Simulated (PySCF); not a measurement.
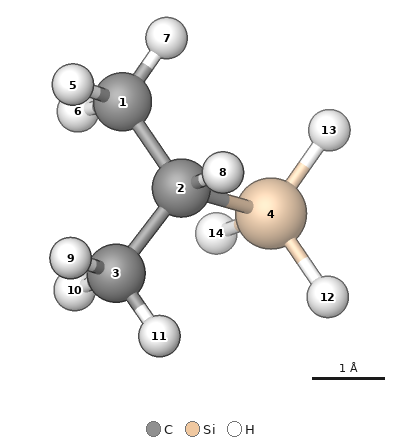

**Figure 1.** The input geometry (ball-and-stick view, seen at a tilt; atoms are numbered from 1 in the order of the input). Bond lengths as drawn: C–C 1.50 to 1.53 Å, C–H 1.07 to 1.12 Å, C–Si 1.95 Å and H–Si 1.44 to 1.47 Å.

## Geometry relaxation of C₃H₁₀Si

- system: C₃H₁₀Si, SMILES CC(C)[SiH3]
- method: PBE0-D3(BJ)/def2-SVP geometry optimisation, gas phase (PySCF 2.14.0)

It belongs to a series of runs on one base structure; here: H on Si replaced by iPr.

**The input**
```
{"job": {"xc": "PBE0", "basis": "def2-SVP", "d3": "d3bj", "grid": 1, "shake": 0.01, "kind": "geom"}, "charge": 0, "multiplicity": 1}
C     -0.509070     1.246600    -0.768020
C     -0.203190     0.163950     0.227020
C     -1.106010    -1.050300    -0.028800
Si     1.687300    -0.291980     0.167750
H     -1.582570     1.548170    -0.712300
H     -0.343510     0.940090    -1.792010
H      0.083960     2.156450    -0.588990
H     -0.413360     0.554370     1.226050
H     -2.141210    -0.773000     0.072530
H     -0.912910    -1.454160    -1.005610
H     -0.893050    -1.835800     0.714670
H      1.927510    -1.327690     1.179530
H      2.427990     0.907130     0.450140
H      1.970950    -0.798920    -1.154700
```

The first line tells a small driver script what to run in PySCF; the rest is the geometry in Å.

Launched with:
```bash
OMP_NUM_THREADS=1 python <driver script> task.json out
```

**What the program printed**
```
step   0  E = -409.37580167  max force = 0.040676
step   1  E = -409.38223870  max force = 0.003560
step   2  E = -409.38235209  max force = 0.000461
step   3  E = -409.38236056  max force = 0.000266
optimisation converged
```

**Trajectory as extended XYZ (Å, eV, eV/Å), 4 frames, from step=0 to step=3**
```
14
Properties=species:S:1:pos:R:3:forces:R:3 step=0 energy=-11139.68297
C    -0.5091    1.2466   -0.7680   -0.6911   1.0308   0.2918
C    -0.2032    0.1640    0.2270    0.5293  -0.7328  -0.3274
C    -1.1060   -1.0503   -0.0288    1.2360   0.1770   1.2725
Si    1.6873   -0.2920    0.1678   -2.0917  -0.0459   0.5113
H    -1.5826    1.5482   -0.7123    0.3498  -0.0734   0.0092
H    -0.3435    0.9401   -1.7920    0.2195  -0.2756  -0.6825
H     0.0840    2.1564   -0.5890    0.0263   0.0633  -0.0522
H    -0.4134    0.5544    1.2261    0.0403   0.0641   0.4307
H    -2.1412   -0.7730    0.0725   -0.8995   0.1595  -0.0834
H    -0.9129   -1.4542   -1.0056   -0.0299  -0.4027  -0.9019
H    -0.8931   -1.8358    0.7147   -0.1221  -0.1078  -0.0836
H     1.9275   -1.3277    1.1795    0.2928  -0.3772   0.3376
H     2.4280    0.9071    0.4501    0.7775   0.8757   0.1965
H     1.9709   -0.7989   -1.1547    0.3629  -0.3549  -0.9186
14
Properties=species:S:1:pos:R:3:forces:R:3 step=1 energy=-11139.85813
C    -0.3160    1.2717   -0.5837    0.0642  -0.0982  -0.1330
C     0.0300    0.1499    0.3952    0.0946   0.0676   0.1327
C    -0.8485   -1.0793    0.1835   -0.1215   0.0070  -0.1831
Si    1.8819   -0.2850    0.3127   -0.0994   0.1432  -0.0489
H    -1.3757    1.5578   -0.4957   -0.0593   0.0218   0.0113
H    -0.1526    0.9561   -1.6308   -0.0060   0.0196   0.0843
H     0.2887    2.1751   -0.4148    0.0156   0.0289   0.0196
H    -0.1450    0.5296    1.4229    0.0624  -0.0540  -0.0724
H    -1.9205   -0.8150    0.2671    0.1235  -0.0555  -0.0273
H    -0.6923   -1.5098   -0.8244   -0.0513   0.0391   0.1235
H    -0.6446   -1.8721    0.9170    0.0205  -0.0429   0.0502
H     2.2457   -1.3300    1.3191   -0.0188  -0.0138   0.0090
H     2.7060    0.9421    0.5781   -0.0254  -0.0843  -0.0258
H     2.2195   -0.8036   -1.0554    0.0009   0.0217   0.0599
14
Properties=species:S:1:pos:R:3:forces:R:3 step=2 energy=-11139.86121
C    -0.3151    1.2721   -0.5849   -0.0121  -0.0108  -0.0237
C     0.0314    0.1522    0.3954   -0.0157   0.0144   0.0160
C    -0.8453   -1.0811    0.1830   -0.0058  -0.0066  -0.0140
Si    1.8747   -0.2785    0.3105   -0.0025   0.0172  -0.0093
H    -1.3765    1.5593   -0.4969    0.0049   0.0058  -0.0013
H    -0.1505    0.9559   -1.6290    0.0024   0.0003   0.0110
H     0.2900    2.1763   -0.4146   -0.0065   0.0044   0.0056
H    -0.1371    0.5276    1.4227    0.0107  -0.0121  -0.0022
H    -1.9153   -0.8252    0.2683    0.0104  -0.0025   0.0016
H    -0.6943   -1.5119   -0.8214    0.0004   0.0058   0.0115
H    -0.6349   -1.8737    0.9179    0.0036   0.0022   0.0022
H     2.2297   -1.3268    1.3176   -0.0042  -0.0071   0.0040
H     2.7054    0.9388    0.5752    0.0043  -0.0112  -0.0046
H     2.2143   -0.7977   -1.0532    0.0100   0.0001   0.0034
14
Properties=species:S:1:pos:R:3:forces:R:3 step=3 energy=-11139.86144
C    -0.3183    1.2726   -0.5855   -0.0052  -0.0027   0.0025
C     0.0309    0.1536    0.3952   -0.0086   0.0137  -0.0080
C    -0.8431   -1.0815    0.1836    0.0062  -0.0080   0.0059
Si    1.8744   -0.2769    0.3093    0.0005  -0.0029   0.0001
H    -1.3801    1.5587   -0.4981    0.0015  -0.0011  -0.0001
H    -0.1523    0.9563   -1.6289    0.0028  -0.0011  -0.0016
H     0.2843    2.1784   -0.4147   -0.0039   0.0009   0.0020
H    -0.1358    0.5270    1.4230    0.0042   0.0000   0.0047
H    -1.9131   -0.8285    0.2706   -0.0045   0.0018   0.0028
H    -0.6924   -1.5118   -0.8205    0.0025  -0.0019  -0.0045
H    -0.6291   -1.8733    0.9186    0.0001   0.0015  -0.0018
H     2.2252   -1.3269    1.3168   -0.0028  -0.0011  -0.0001
H     2.7090    0.9367    0.5745    0.0040   0.0018   0.0000
H     2.2170   -0.7970   -1.0532    0.0031  -0.0007  -0.0020
```

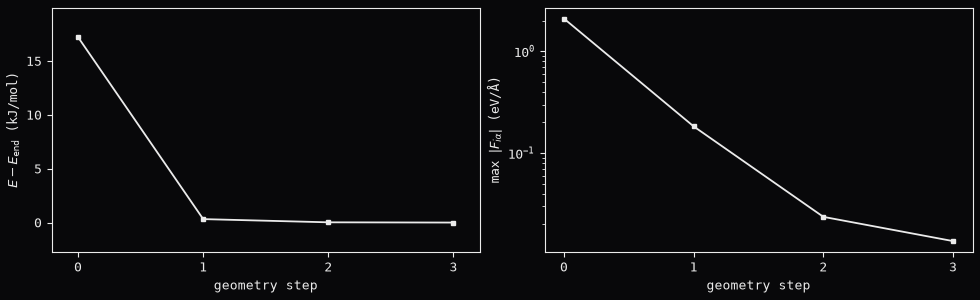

**Figure 2.** Progress of the relaxation, step by step (steps are counted from 0).

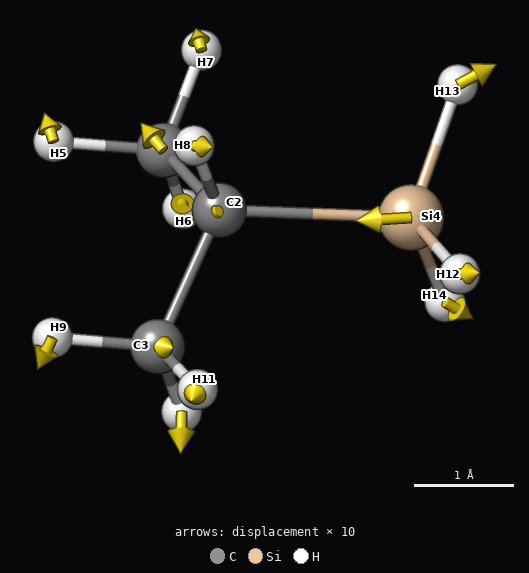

**Figure 3.** The starting structure with the displacements as yellow arrows, magnified 10 times (ball-and-stick view, seen at a tilt). The two geometries are laid on each other by the best rigid fit. Over 3 geometry steps the energy falls by 17.2 kJ/mol. Largest force component: 2.1 eV/Å at the start, 0.014 eV/Å at the end. The largest move after the best rigid fit is that of Si4, 0.058 Å. By element the largest moves are Si 0.058 Å, H 0.045 Å, C 0.040 Å. Distances before and after: Si4–H13 1.437 → 1.497 Å, C2–Si4 1.946 → 1.895 Å, Si4–H12 1.468 → 1.497 Å, C3–H10 1.074 → 1.103 Å. Among the angles that change: H9–C3–H10 110.8° → 107.1°, H13–Si4–H14 111.8° → 108.4°, C2–Si4–H12 107.7° → 110.9°. (Atoms are counted from 1 in the order of the input.)

**Summary**

| quantity | value |
| --- | --- |
| outcome | converged |
| total energy | −409.382361 hartree |
| dipole moment | 0.86 D |
| point group | Cs |
| hardware | 1 CPU thread, shared host |
| wall time | 18 s |
| peak memory | 0.46 GiB |

Hardware used: one thread of Arm Neoverse V1. The machine was shared with other jobs.
